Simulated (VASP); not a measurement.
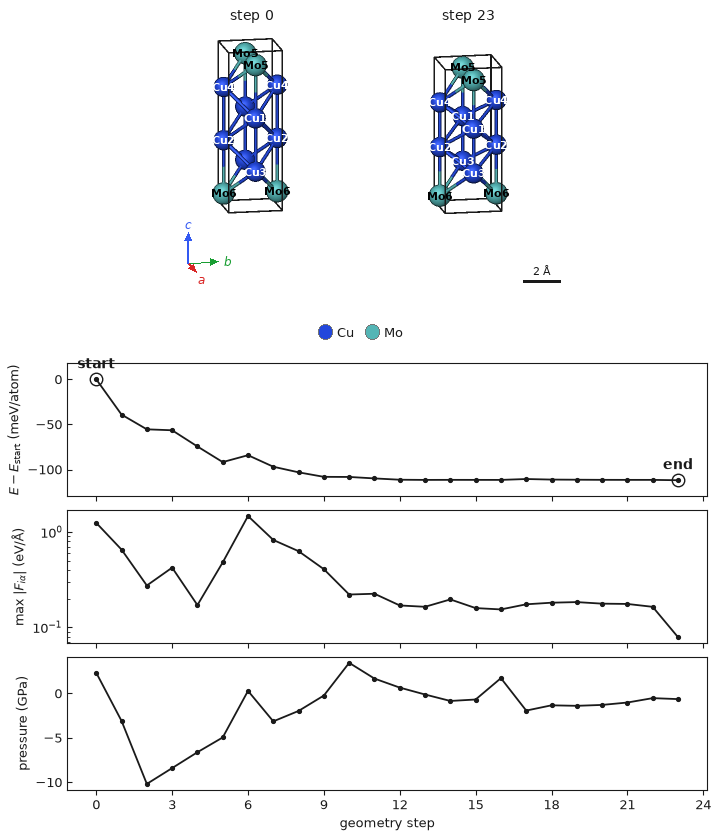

First and last geometry of a relaxation of a crystal of Cu₂Mo (a generated structure, set up in P4/nmm), with the history of the run. Style: ball-and-stick. Shown: the cell of the calculation, slightly off an axis.

The run lets cell and atoms move.

The calculation used Kohn-Sham DFT of a periodic cell, PBE, VASP PAW PBE potentials, recommended in VASP.

Input
```
SYSTEM = Cu2Mo
ALGO     = Fast           ! electronic algorithm
EDIFF    = 1E-4           ! SCF threshold, eV
EDIFFG   = -0.08          ! ionic threshold
ENCUT    = 520            ! plane-wave cutoff, eV
GGA      = PE             ! functional
IBRION   = 2              ! ionic algorithm
ISIF     = 3              ! what is computed and relaxed
ISMEAR   = 0              ! smearing method
LASPH    = .True.         ! aspherical terms in the spheres
LCHARG   = .False.        ! write CHGCAR
LREAL    = .False.        ! projectors in reciprocal space
LWAVE    = .False.        ! write WAVECAR
NELM     = 60             ! most SCF steps
NSW      = 24             ! ionic steps
PREC     = Normal         ! precision mode
SIGMA    = 0.15           ! smearing width, eV
```

Launched with:
```bash
cat potpaw_PBE.64/Cu/POTCAR potpaw_PBE.64/Mo_sv/POTCAR > POTCAR
mpirun -np 1 vasp_std > vasp.out
```

Question: What do the curves and the structures tell?

Answer: The relaxation stopped without meeting its thresholds, so the last structure isn't shown to be converged. Over 23 geometry steps the energy falls by 112 meV per atom. The largest force component goes from 1.2 to 0.079 eV/Å. Pressure: 2.33 GPa at the start and −0.64 GPa at the end. The largest moves relative to the cell, 0.17 Å, are those of Cu3 and Cu4. Cu4 goes along −c. Largest moves by element: Cu 0.17 Å, Mo 0.03 Å. Cell: a = b 3.022 → 3.186 Å (+5.4 %), c 9.066 → 8.148 Å (−10.1 %). Volume −0.1 %. Some distances before and after: Cu1–Cu3 3.022 → 2.533 Å, Cu1–Mo5 3.022 → 2.758 Å, Cu3–Mo5 3.022 → 2.857 Å, Mo5–Mo5 3.022 → 3.186 Å. The space group stays P4/nmm (No. 129).

Time and hardware: the PBE cell relaxation behind this (6 atoms in its input) lasted 9.8 min of wall time on one MPI rank of Intel Xeon Platinum 8259CL (Skylake/Cascade Lake). The host was shared with other jobs.
